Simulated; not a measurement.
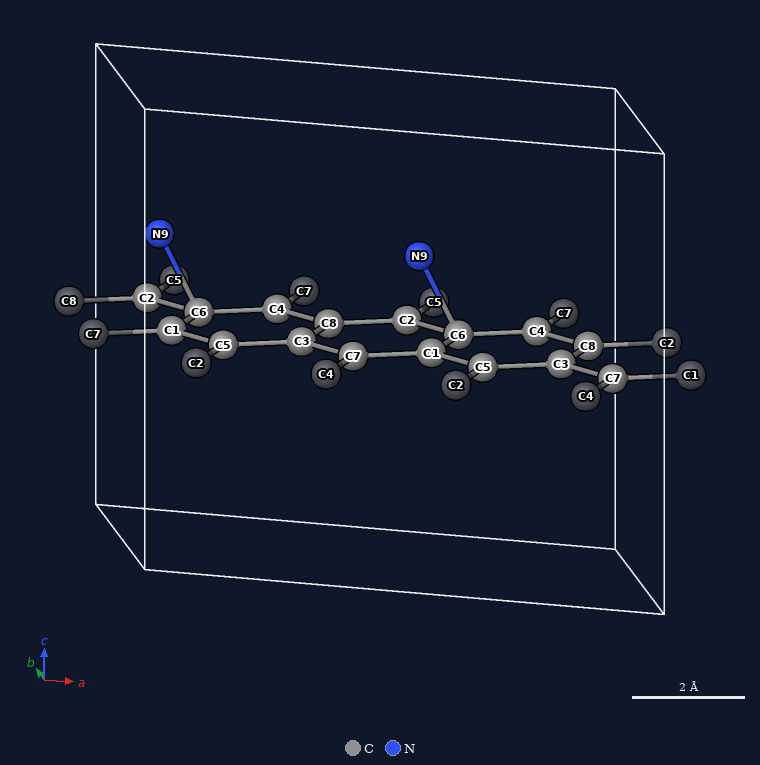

**Figure 1.** The structure as given in the input (ball-and-stick view of the 2 × 1 repeat of the cell, with the vacuum cut short, seen slightly off an axis; neighbours outside the cell are drawn fainter; atoms are numbered from 1 in the order of the input). Near neighbours in the crystal (not all of them lie inside the picture): C has 3 C at 1.42 Å; C has 3 C at 1.42 Å and 1 N at 1.64 Å; N has 1 C at 1.64 Å.

## Geometry relaxation of C8N (part 1 of 2)

C8N (slab, 9 atoms in the cell), computed with DFT PBE+D3(BJ), scalar-relativistic, plane waves, PAW, PAW set soft_1, spin-polarised.

The input holds or restrains some coordinates. Figures and captions count atoms from 1; the log counts them from 0 in places.

## Input file
```yaml
crystal:
  lattice:
    - [4.9314011571, 0.0, 0.0]
    - [-2.4657005786, 4.2707186783, 0.0]
    - [0.0, 0.0, 15.5]
  atoms:
    - { symbol: C, position: [0.1666666667, 0.3333333333, 0.2580645161] }
    - { symbol: C, position: [0.1666666667, 0.8333333333, 0.2580645161] }
    - { symbol: C, position: [0.6666666667, 0.3333333333, 0.2580645161] }
    - { symbol: C, position: [0.6666666667, 0.8333333333, 0.2580645161] }
    - { symbol: C, position: [0.3333333333, 0.1666666667, 0.2580645161] }
    - { symbol: C, position: [0.3333333333, 0.6666666667, 0.2580645161] }
    - { symbol: C, position: [0.8333333333, 0.1666666667, 0.2580645161] }
    - { symbol: C, position: [0.8333333333, 0.6666666667, 0.2580645161] }
    - { symbol: "N", position: [0.1666666667, 0.5833333333, 0.3534587902], spin: 3.0 }
basis:
  ecutwfc: 420
kpoints:
  mp_grid: { grid: [6, 6, 1] }
hamiltonian:
  xc: pbe
  pseudopotentials: { kind: paw, paw: { folder: soft_1 } }
  dispersion: d3bj
scf:
  occupations: { method: gaussian, width: 0.1 }
output:
  forces: true
  eigenvalues: true
  populations: true
magnetization:
  spin_polarized: true
relax:
  adjacent_minimum: "off"
  f_tol: 0.025
  max_steps: 16
  constraints: [{ sites: [0, 1, 2, 3, 4, 5, 6, 7] }, { sites: [8], fix: xy }]
efield:
  axis: 3
  dipole_correction: true
  ramp_width: 0.04
```

Command:
```bash
dft run input.yaml --threads 1 --pin off --max-ram 3072MiB --backend cpu --events-out ev --progress --plain --runs-dir out
```

## The program's output
```
Engine: dft, x86_64-unknown-linux-gnu
Pseudopotentials: kind: paw
Pseudopotential: C, paw, valence charge 4, recommended cutoff 420 eV (normal), [file]
Pseudopotential: N, paw, valence charge 5, recommended cutoff 420 eV (normal), [file]
Functional definition: PBE
  parameter kappa = 0.804
  parameter beta = 0.06672455060314922
  exchange = pbe_x(kappa = kappa, mu = beta*pi^2/3)
  correlation = pbe_c(beta = beta)
Crystal: 9 atoms, lattice volume = 326.440 Å³
Basis set: ecut = 420 eV, 6429 PW (Γ), exchange–correlation on 72×72×216 points (8 copies of the dense FFT grid, shifted against one another)
Bands: 29, of which v1, the nominal top of the filled ones, is band 19 counted from 1 (18 counted from 0)
Symmetry: 2 space group operations
k-points: 13 of 36 (time reversal used)
Non-local potential: C, projectors of the file, l = 0: 2, l = 1: 2, l = 2: 1
Non-local potential: N, projectors of the file, l = 0: 2, l = 1: 2, l = 2: 1
PAW form: soft (Blöchl's): semilocal exchange-correlation on the pseudo side does not see the compensation charge
PAW one-centre angular grid: C, 110 points (default); XC on 64 Gauss nodes
PAW one-centre angular grid: N, 110 points (default); XC on 64 Gauss nodes
Initial density: superposition of atomic densities (neutral atoms: chi_scale 0, normalization atom)
Starting moments: Σ|m| = 3 μB on 1 of 9 sites
Initial wavefunctions: pseudopotential atomic-orbital guess
Functional: x = pbe(κ = 0.804, μ = 0.2195149727645171), c = pbe(β = 0.06672455060314922)
SCF iter   1: F=—  HF=-2389.515890 eV  |F-HF|=—  |Δ(HF+E_count)|=         —  Δρ=3.71e-2 (↑3.71e-2 ↓3.38e-2)  dr2=1.18e1  dr2_m=1.01e0  M=1.503 μB ∫|m|=1.974 μB  β_m=0.30  ethr=3.10e-3  p=0.000 e·Å  D=1.69e-7 V/Å  ΔV_dip=-0.00 eV  dr2_dipole=2.71e-2  V_vac-E_F(+/−)=7.46/7.46 eV  ⟨swp⟩=9.0  Hψ=4649  notcnv=0  defer=24
efield: sawtooth ramp at fractional position 0.7858 (placed from the atoms, in the widest stretch of the axis that holds none; the zero of the levels goes with the place), width 0.0400; the density the first Hamiltonian is built on has a dipole p = 0.000 e·Å; the dipole correction subtracts the counter field D = 1.69e-7 V/Å, which shifts the + side's vacuum level by -0.00 eV against the − side's; the planar-averaged density in the ramp window peaks in size at 1.2e-6 e/Å³
preconditioner: auto → LDOS  [metal: Δε(μ)=0.052 eV  Ē_g=15.721 eV  σ=0.100 eV  W_gap=0.29  n_scr=38 (ndim 8)  ℏωp=12.5 eV  f_vac=0.691  D(μ)=2.38/eV (n_scr^D=4)]
spin=Collinear: LDOS preconditioning applied to the charge; magnetization (m = ρ↑ − ρ↓) channel mixes plain (no charge-response kernel on spin).
SCF iter   2: F=—  HF=-2387.405142 eV  |F-HF|=—  |Δ(HF+E_count)|=    2.11e0  Δρ=2.67e-2 (↑2.67e-2 ↓2.38e-2)  dr2=5.25e0  dr2_m=7.08e-1  M=1.334 μB ∫|m|=1.838 μB  β_m=0.30  ethr=3.10e-3  p=-0.059 e·Å  D=-3.25e-2 V/Å  ΔV_dip=0.50 eV  dr2_dipole=1.33e-2  V_vac-E_F(+/−)=6.89/6.39 eV  ⟨swp⟩=2.0  Hψ=1524  notcnv=0  defer=132  κ⁻¹=1.0e0(r=1)
preconditioner: auto → Resta (q_TF=auto, 1.898 Å⁻¹)  ε∞=1.7  [insulator: Δε(μ)=0.122 eV  Ē_g=15.307 eV  σ=0.100 eV  W_gap=0.59  n_scr=38 (ndim 8)  ℏωp=12.5 eV  f_vac=0.702  D(μ)=0.80/eV (n_scr^D=2)  ε∞_Penn≈1.7  vacuum switching on, ρ_ref=1.7e-2 e/Å³]
spin=Collinear: Resta preconditioning applied to the charge; magnetization (m = ρ↑ − ρ↓) channel mixes plain (no charge-response kernel on spin).
SCF iter   3: F=—  HF=-2385.755775 eV  |F-HF|=—  |Δ(HF+E_count)|=    1.65e0  Δρ=1.42e-2 (↑1.42e-2 ↓1.41e-2)  dr2=7.60e-2  dr2_m=5.55e-1  M=1.151 μB ∫|m|=1.666 μB  β_m=0.30  ethr=3.10e-3  p=-0.163 e·Å  D=-9.06e-2 V/Å  ΔV_dip=1.40 eV  dr2_dipole=3.38e-5  V_vac-E_F(+/−)=5.61/4.20 eV  ⟨swp⟩=5.0  Hψ=1939  notcnv=0  defer=121  κ⁻¹=3.9e-3(r=2)
SCF iter   4: F=—  HF=-2386.007859 eV  |F-HF|=—  |Δ(HF+E_count)|=   2.52e-1  Δρ=1.16e-2 (↑1.13e-2 ↓1.16e-2)  dr2=3.53e-2  dr2_m=3.76e-1  M=1.067 μB ∫|m|=1.597 μB  β_m=0.30  ethr=2.05e-4  p=-0.165 e·Å  D=-9.14e-2 V/Å  ΔV_dip=1.42 eV  dr2_dipole=6.13e-4  V_vac-E_F(+/−)=5.53/4.11 eV  ⟨swp⟩=3.2  Hψ=1463  notcnv=0  defer=93  κ⁻¹=9.5e-4(r=3)
SCF iter   5: F=—  HF=-2386.171934 eV  |F-HF|=—  |Δ(HF+E_count)|=   1.64e-1  Δρ=9.53e-3 (↑9.53e-3 ↓8.37e-3)  dr2=1.56e-2  dr2_m=2.36e-1  M=1.042 μB ∫|m|=1.558 μB  β_m=0.30  ethr=9.54e-5  p=-0.178 e·Å  D=-9.86e-2 V/Å  ΔV_dip=1.53 eV  dr2_dipole=4.49e-4  V_vac-E_F(+/−)=5.56/4.03 eV  ⟨swp⟩=2.7  Hψ=1299  notcnv=0  defer=93  κ⁻¹=8.2e-4(r=4)
SCF iter   6: F=—  HF=-2386.254425 eV  |F-HF|=—  |Δ(HF+E_count)|=   8.25e-2  Δρ=7.25e-3 (↑7.17e-3 ↓7.25e-3)  dr2=3.96e-3  dr2_m=1.54e-1  M=1.018 μB ∫|m|=1.515 μB  β_m=0.30  ethr=4.20e-5  p=-0.177 e·Å  D=-9.81e-2 V/Å  ΔV_dip=1.52 eV  dr2_dipole=1.96e-4  V_vac-E_F(+/−)=5.53/4.01 eV  ⟨swp⟩=2.5  Hψ=1334  notcnv=0  defer=95  κ⁻¹=3.2e-4(r=5)
SCF iter   7: F=—  HF=-2386.305195 eV  |F-HF|=—  |Δ(HF+E_count)|=   5.08e-2  Δρ=5.81e-3 (↑5.67e-3 ↓5.81e-3)  dr2=1.62e-3  dr2_m=9.83e-2  M=1.008 μB ∫|m|=1.487 μB  β_m=0.30  ethr=1.07e-5  p=-0.183 e·Å  D=-1.01e-1 V/Å  ΔV_dip=1.57 eV  dr2_dipole=9.78e-5  V_vac-E_F(+/−)=5.57/4.00 eV  ⟨swp⟩=2.2  Hψ=1309  notcnv=0  defer=95  κ⁻¹=2.7e-5(r=6)
SCF iter   8: F=—  HF=-2386.335971 eV  |F-HF|=—  |Δ(HF+E_count)|=   3.08e-2  Δρ=4.67e-3 (↑4.52e-3 ↓4.67e-3)  dr2=8.57e-4  dr2_m=6.29e-2  M=1.003 μB ∫|m|=1.466 μB  β_m=1.20  ethr=4.38e-6  p=-0.186 e·Å  D=-1.03e-1 V/Å  ΔV_dip=1.60 eV  dr2_dipole=5.78e-5  V_vac-E_F(+/−)=5.61/4.02 eV  ⟨swp⟩=2.0  Hψ=1252  notcnv=0  defer=96
Mixer restart at iter 8: flushing history
spin-set hold released at iteration 8 (site moments contracting): the magnetisation degrees of freedom join the quasi-Newton model from the next iteration; the mixer history was flushed
SCF iter   9: F=—  HF=-2386.378804 eV  |F-HF|=—  |Δ(HF+E_count)|=   4.28e-2  Δρ=1.43e-3 (↑9.47e-4 ↓1.43e-3)  dr2=4.80e-3  dr2_m=3.23e-3  M=0.985 μB ∫|m|=1.403 μB  β_m=1.20  ethr=2.32e-6  p=-0.189 e·Å  D=-1.05e-1 V/Å  ΔV_dip=1.62 eV  dr2_dipole=3.17e-4  V_vac-E_F(+/−)=5.70/4.08 eV  ⟨swp⟩=3.0  Hψ=1634  notcnv=0  defer=96  κ⁻¹=1.0e0(r=1)
density mixer auto → broyden: gapped, with many states about μ (density of states about μ 0.51 of a free-electron gas's, 38 screened modes)
SCF iter  10: F=—  HF=-2386.384462 eV  |F-HF|=—  |Δ(HF+E_count)|=   5.66e-3  Δρ=7.46e-4 (↑7.46e-4 ↓4.42e-4)  dr2=2.47e-3  dr2_m=1.76e-4  M=0.980 μB ∫|m|=1.386 μB  β_m=1.20  ethr=2.32e-6  p=-0.196 e·Å  D=-1.09e-1 V/Å  ΔV_dip=1.69 eV  dr2_dipole=9.92e-5  V_vac-E_F(+/−)=5.73/4.04 eV  ⟨swp⟩=2.5  Hψ=1397  notcnv=0  defer=96  κ⁻¹=2.4e-1(r=2)
SCF iter  11: F=—  HF=-2386.387075 eV  |F-HF|=—  |Δ(HF+E_count)|=   2.61e-3  Δρ=4.14e-4 (↑3.93e-4 ↓4.14e-4)  dr2=8.57e-4  dr2_m=5.16e-5  M=0.977 μB ∫|m|=1.377 μB  β_m=1.20  ethr=2.32e-6  p=-0.194 e·Å  D=-1.07e-1 V/Å  ΔV_dip=1.67 eV  dr2_dipole=1.60e-5  V_vac-E_F(+/−)=5.73/4.06 eV  ⟨swp⟩=2.3  Hψ=1028  notcnv=0  defer=96  κ⁻¹=8.3e-3(r=3)
SCF iter  12: F=—  HF=-2386.391485 eV  |F-HF|=—  |Δ(HF+E_count)|=   4.41e-3  Δρ=1.84e-4 (↑1.84e-4 ↓1.47e-4)  dr2=1.34e-4  dr2_m=6.74e-6  M=0.971 μB ∫|m|=1.361 μB  β_m=1.20  ethr=2.32e-6  p=-0.196 e·Å  D=-1.09e-1 V/Å  ΔV_dip=1.68 eV  dr2_dipole=2.71e-7  V_vac-E_F(+/−)=5.74/4.06 eV  ⟨swp⟩=2.0  Hψ=1110  notcnv=0  defer=96  κ⁻¹=2.7e-3(r=4)
SCF iter  13: F=—  HF=-2386.392803 eV  |F-HF|=—  |Δ(HF+E_count)|=   1.32e-3  Δρ=4.11e-5 (↑4.11e-5 ↓3.95e-5)  dr2=5.81e-6  dr2_m=1.79e-6  M=0.968 μB ∫|m|=1.348 μB  β_m=1.20  ethr=3.61e-7  p=-0.197 e·Å  D=-1.09e-1 V/Å  ΔV_dip=1.69 eV  dr2_dipole=1.27e-9  V_vac-E_F(+/−)=5.75/4.06 eV  ⟨swp⟩=2.4  Hψ=1149  notcnv=0  defer=96  κ⁻¹=2.6e-4(r=5)
SCF iter  14: F=—  HF=-2386.392865 eV  |F-HF|=—  |Δ(HF+E_count)|=   6.15e-5  Δρ=2.46e-5 (↑2.46e-5 ↓2.04e-5)  dr2=1.97e-6  dr2_m=3.31e-7  M=0.967 μB ∫|m|=1.345 μB  β_m=1.20  ethr=1.57e-8  p=-0.197 e·Å  D=-1.09e-1 V/Å  ΔV_dip=1.69 eV  dr2_dipole=4.29e-10  V_vac-E_F(+/−)=5.75/4.06 eV  ⟨swp⟩=19.0  Hψ=5357  notcnv=0  κ⁻¹=2.8e-5(r=6)
SCF iter  15: F=-2386.392895 eV  HF=-2386.392890 eV  |F-HF|=4.96e-6  |Δ(HF+E_count)|=   2.50e-5  Δρ=9.57e-6 (↑9.57e-6 ↓8.12e-6)  dr2=3.85e-7  dr2_m=1.90e-8  M=0.966 μB ∫|m|=1.342 μB  ethr=5.32e-9  p=-0.197 e·Å  D=-1.09e-1 V/Å  ΔV_dip=1.69 eV  dr2_dipole=9.47e-10  V_vac-E_F(+/−)=5.75/4.06 eV  ⟨swp⟩=7.0  Hψ=3198  notcnv=0
SCF 1 converged in 15 iterations: F = -2386.392895 eV  dr2 = 3.85e-7
  greatest PAW one-centre occupation: 0.857 electrons in one spin orbital (limit 2), on the N atom at site 8 (counted from 0), in its partial waves of l = 0
relax step   1: F+E_penalty+E_count = -2386.39289453 eV  Δ(F+E_penalty+E_count) = +0.000e0 eV  max|allowed force component| = 2.940e-3 eV/Å  Δτ_max = 0.0000 Å  (15 SCF iters, dr2 threshold 1.56e-5 eV, accepted)
Initial density: handed on by an earlier stage of this run
Starting moments: Σ|m| = 3 μB on 1 of 9 sites; this step starts from the density that it was given
Initial wavefunctions: those handed on with the density
iter 1 solved again at ethr=1.04e-9 eV; its pass at ethr=3.10e-3 eV (dr2=3.85e-7 eV) is discarded
SCF iter   1: F=—  HF=-2386.392890 eV  |F-HF|=—  |Δ(HF+E_count)|=         —  Δρ=9.57e-6 (↑9.57e-6 ↓8.11e-6)  dr2=3.85e-7  dr2_m=1.90e-8  M=0.966 μB ∫|m|=1.342 μB  β_m=1.20  ethr=1.04e-9  p=-0.197 e·Å  D=-1.09e-1 V/Å  ΔV_dip=1.69 eV  dr2_dipole=9.54e-10  V_vac-E_F(+/−)=5.75/4.06 eV  ⟨swp⟩=1.0  Hψ=2132  notcnv=0
efield: sawtooth ramp at fractional position 0.7858 (handed on by an earlier solve), width 0.0400; the density the first Hamiltonian is built on has a dipole p = -0.197 e·Å; the dipole correction subtracts the counter field D = -1.09e-1 V/Å, which shifts the + side's vacuum level by +1.69 eV against the − side's; the planar-averaged density in the ramp window peaks in size at 1.0e-6 e/Å³
preconditioner: auto → LDOS  [metal: Δε(μ)=0.092 eV  Ē_g=14.261 eV  σ=0.100 eV  W_gap=0.46  n_scr=38 (ndim 8)  ℏωp=12.5 eV  f_vac=0.718  D(μ)=0.70/eV (n_scr^D=2)]
spin=Collinear: LDOS preconditioning applied to the charge; magnetization (m = ρ↑ − ρ↓) channel mixes plain (no charge-response kernel on spin).
SCF iter   2: F=—  HF=-2386.392892 eV  |F-HF|=—  |Δ(HF+E_count)|=   2.43e-6  Δρ=6.72e-6 (↑6.72e-6 ↓5.94e-6)  dr2=2.08e-7  dr2_m=1.11e-8  M=0.966 μB ∫|m|=1.342 μB  β_m=0.65  ethr=1.04e-9  p=-0.197 e·Å  D=-1.09e-1 V/Å  ΔV_dip=1.69 eV  dr2_dipole=1.15e-9  V_vac-E_F(+/−)=5.75/4.06 eV  ⟨swp⟩=1.5  Hψ=663  notcnv=0
density mixer auto → msr1: a metal under ldos (density of states about μ 0.53 of a free-electron gas's, 38 screened modes)
iter 3 did not close the SCF: its close was put off for a magnetic moment that had not settled (scf_convergence_deferred on its scf_iter line)
SCF iter   3: F=-2386.392895 eV  HF=-2386.392895 eV  |F-HF|=6.67e-8  |Δ(HF+E_count)|=   2.75e-6  Δρ=2.55e-6 (↑2.55e-6 ↓1.75e-6)  dr2=1.55e-8  dr2_m=1.10e-8  M=0.966 μB ∫|m|=1.341 μB  β_m=0.69  ethr=2.70e-10  p=-0.197 e·Å  D=-1.09e-1 V/Å  ΔV_dip=1.69 eV  dr2_dipole=2.44e-11  V_vac-E_F(+/−)=5.75/4.06 eV  ⟨swp⟩=6.7  Hψ=3575  notcnv=0
iter 4 did not close the SCF: its close was put off for a magnetic moment that had not settled (scf_convergence_deferred on its scf_iter line)
SCF iter   4: F=-2386.392895 eV  HF=-2386.392895 eV  |F-HF|=1.74e-8  |Δ(HF+E_count)|=   5.91e-8  Δρ=1.35e-6 (↑1.06e-6 ↓1.35e-6)  dr2=3.20e-9  dr2_m=3.97e-9  M=0.966 μB ∫|m|=1.341 μB  β_m=0.75  ethr=4.20e-11  p=-0.197 e·Å  D=-1.09e-1 V/Å  ΔV_dip=1.69 eV  dr2_dipole=2.01e-10  V_vac-E_F(+/−)=5.75/4.06 eV  ⟨swp⟩=6.2  Hψ=3198  notcnv=0
SCF iter   5: F=-2386.392895 eV  HF=-2386.392895 eV  |F-HF|=1.57e-9  |Δ(HF+E_count)|=   1.91e-8  Δρ=8.29e-7 (↑8.29e-7 ↓6.06e-7)  dr2=1.28e-9  dr2_m=1.37e-9  M=0.966 μB ∫|m|=1.341 μB  ethr=8.66e-12  p=-0.197 e·Å  D=-1.09e-1 V/Å  ΔV_dip=1.69 eV  dr2_dipole=2.85e-11  V_vac-E_F(+/−)=5.75/4.06 eV  ⟨swp⟩=4.5  Hψ=2666  notcnv=0
SCF 2 converged in 5 iterations: F = -2386.392895 eV  dr2 = 1.28e-9
relax step   2: F+E_penalty+E_count = -2386.39289482 eV  Δ(F+E_penalty+E_count) = -2.888e-7 eV  max|allowed force component| = 2.415e-3 eV/Å  Δτ_max = 0.0000 Å  (5 SCF iters, accepted)
```

Time and hardware: a run of the PBE+D3(BJ) relaxation behind this (9 atoms in its input) needed 48 s on one thread of Arm Neoverse V2, with a peak memory of 0.55 GiB. The host was shared, so the time is rough. The program was a development build.
